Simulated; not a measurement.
A series of calculations on GaSiNH6Cl2

### Relaxation

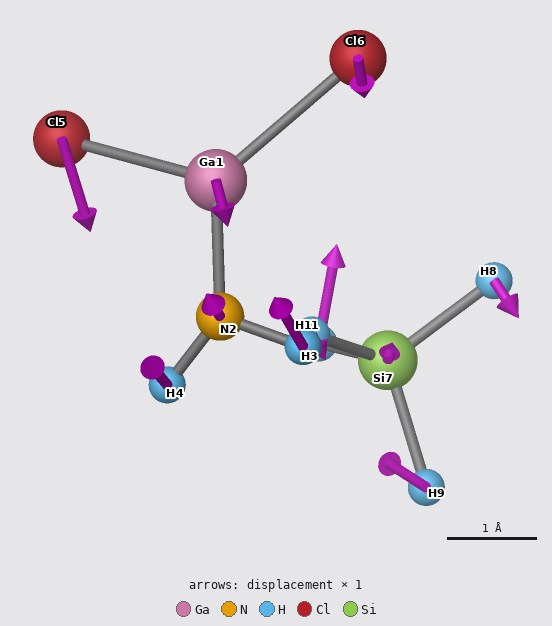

A relaxation of GaSiNH₆Cl₂. The starting structure is drawn; purple arrows show the displacements, at their true length. The two geometries are superimposed by the best rigid fit.

A ball-and-stick model, seen from a free direction.

The run was meant to prepare an end point of a later path (reaction) calculation, from a guessed geometry; whether the relaxed structure still is that end point isn't judged here.

All numbers below come from RKS LDA/def2-SVP. Settings: no spin polarisation; force threshold 0.03 eV/Å; at most 50 steps.

Question: What happened in the run?

Answer: After 14 geometry steps the energy has fallen by 8.68 kcal/mol. The largest force component goes from 1.6 to 0.027 eV/Å. The largest moves after the best rigid fit, 1.22 Å, are those of Cl and H atoms. By element the largest moves are Cl 1.22 Å, H 1.21 Å, Ga 0.57 Å, N 0.48 Å, Si 0.29 Å. Some distances before and after: Ga–Si 3.529 → 3.145 Å, Ga–H 2.266 → 2.054 Å, Ga–N 1.877 → 1.790 Å, H–Si 1.488 → 1.533 Å. Bond angles that change, for instance: Ga–N–H 115.2° → 120.5°, Ga–N–H 114.8° → 120.2°, H–Si–H 110.0° → 106.9°.

Limits of the set-up: the start holds two separate molecules, 2.3 Å apart at their closest, whose relative position is a soft coordinate and is computed without a dispersion correction.

### Relaxation

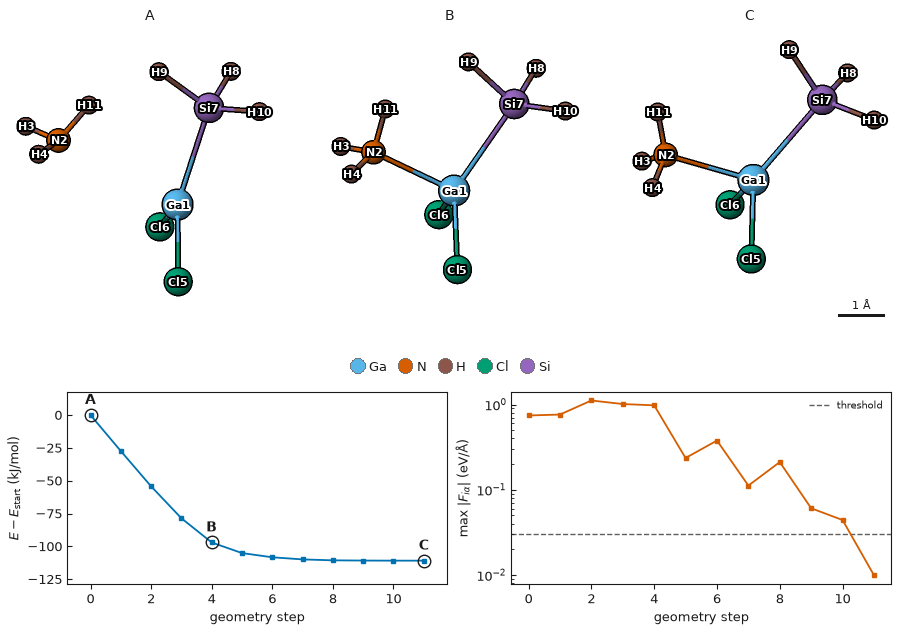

Frames of a relaxation of GaSiNH₆Cl₂, marked on the history of the run. A ball-and-stick model, seen at a tilt.

The run was meant to prepare an end point of a later path (reaction) calculation, from a guessed geometry; whether the relaxed structure still is that end point isn't judged here.

Computed with RKS LDA/def2-SVP.

Input file:
```yaml
crystal:
  periodic: [false, false, false]
  atoms:
    - { symbol: Ga, position_ang: [-0.21569, 0.604157, -0.473288] }
    - { symbol: "N", position_ang: [-0.103297, -0.042715, 2.560341] }
    - { symbol: H, position_ang: [-0.810342, -0.607438, 3.043003] }
    - { symbol: H, position_ang: [0.818503, -0.201177, 2.983711] }
    - { symbol: Cl, position_ang: [1.763202, 0.076015, -1.084918] }
    - { symbol: Cl, position_ang: [-1.717126, -0.739141, -1.186853] }
    - { symbol: Si, position_ang: [-0.726836, 2.635336, 0.568838] }
    - { symbol: H, position_ang: [-2.163895, 3.013881, 0.317855] }
    - { symbol: H, position_ang: [-0.53536, 2.594466, 2.067561] }
    - { symbol: H, position_ang: [0.159377, 3.746628, 0.068491] }
    - { symbol: H, position_ang: [-0.350136, 0.970488, 2.62416] }
basis:
  gaussian: { orbitals: def2-SVP }
hamiltonian:
  xc: lda
relax:
  f_tol: 0.03
  max_steps: 50
```

Command:
```bash
dft run input.yaml --threads 4 --pin off --max-ram 5120MiB --backend cpu --events-out ev --progress --plain --runs-dir out
```

> Describe the path.

The largest move after the best rigid fit is that of H3, 0.92 Å. By element the largest moves are H 0.92 Å, Cl 0.86 Å, Ga 0.81 Å, N 0.38 Å, Si 0.34 Å. Among the contacts that change: Ga1–N2 3.104 → 2.063 Å, Ga1–Cl5 2.138 → 2.183 Å, Ga1–Si7 2.339 → 2.366 Å, N2–H11 1.045 → 1.031 Å. New bonds form, among them: Ga1–N2 (3.10 → 2.06 Å). Among the angles between lasting bonds that change: Ga1–Si7–H9 113.0° → 108.9°, Cl5–Ga1–Si7 123.0° → 119.8°, Cl5–Ga1–Cl6 113.5° → 111.2°. The energy falls by 110.9 kJ/mol in 11 geometry steps. Largest force component: 0.74 eV/Å at the start, 0.01 eV/Å at the end. From step 0 to 4: Ga1 moves most (0.63 Å), energy −97.0 kJ/mol. From step 4 to 11: H11 moves most (0.62 Å), energy −13.9 kJ/mol.

| step | E − E(0), kJ/mol | largest force component, eV/Å |
| --- | --- | --- |
| 0 | 0.00 | 0.7446 |
| 1 | -27.40 | 0.7632 |
| 2 | -54.28 | 1.1162 |
| 3 | -78.58 | 1.0140 |
| 4 | -97.03 | 0.9793 |
| 5 | -105.10 | 0.2361 |
| 6 | -108.32 | 0.3783 |
| 7 | -109.93 | 0.1121 |
| 8 | -110.64 | 0.2116 |
| 9 | -110.80 | 0.0608 |
| 10 | -110.88 | 0.0442 |
| 11 | -110.89 | 0.0100 |

### Path

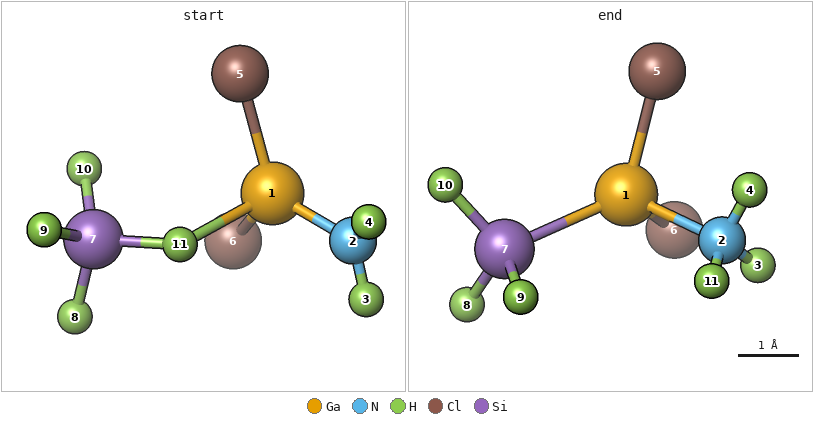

The two relaxed end points of a path for GaSiNH6Cl2. The picture is a ball-and-stick view, seen face on.

All numbers below come from RKS LDA/def2-SVP.

Set-up: 5 movable images; climbing image; force threshold 0.05 eV/Å; iteration limit 60.

Start:
```xyz
11

Ga    0.1387    0.0418    0.5872
N     0.1648   -1.1200    1.9486
H    -0.7088   -1.4948    2.3294
H     0.9192   -1.0860    2.6395
Cl    1.9511    0.9297   -0.0922
Cl   -1.5419    0.0834   -0.7349
Si   -0.9742    2.9638    0.9272
H    -2.4728    2.9215    0.9281
H    -0.4678    4.0993    1.7720
H    -0.3989    3.0188   -0.4506
H    -0.4909    1.6930    1.6346
```

End:
```xyz
11

Ga   -0.2308    0.7081    0.3077
N     0.0259   -0.2194    2.1323
H    -0.6071   -1.0373    2.0896
H     1.0080   -0.5455    2.0969
Cl    1.8062    0.2667   -0.3401
Cl   -1.6323   -0.7990   -0.4132
Si   -0.9150    2.9566    0.5841
H    -2.3437    3.1700    0.1577
H    -0.8234    3.3207    2.0504
H    -0.0284    3.9104   -0.1719
H    -0.1409    0.3192    2.9955
```

Q: What barrier does the band find between them, and by what path?

A: The highest point, image 3, lies 0.75 eV above the start and 1.99 eV above the end; the end is at −1.24 eV relative to the start. Image 5 lies below both ends, at −1.25 eV, which points to an intermediate minimum that so few images don't resolve. Breaking: Si7–H11 (1.53 → 1.78 at the top → 3.66 Å). Forming: Ga1–Si7 (3.15 → 2.66 at the top → 2.37 Å), N2–H11 (2.91 → 1.53 at the top → 1.03 Å). The band is converged. At the top, the vibrational analysis gives one imaginary mode (952i cm⁻¹), as a transition state must have.

Energies of the converged images:

```tsv
image	path (Å)	E (eV)
0	0.00	0.000
1	0.69	0.018
2	1.38	0.209
3	2.07	0.751
4	3.31	-1.018
5	4.54	-1.246
6	5.77	-1.240
```

The geometry at the top of the path:

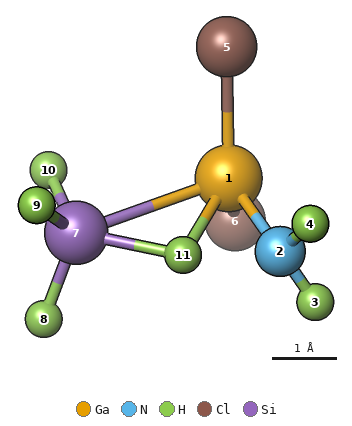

The run took 2.2 min on 4 threads of Intel(R) Xeon(R) CPU @ 2.60GHz (Ice Lake), on a shared host, peak memory 0.23 GiB.
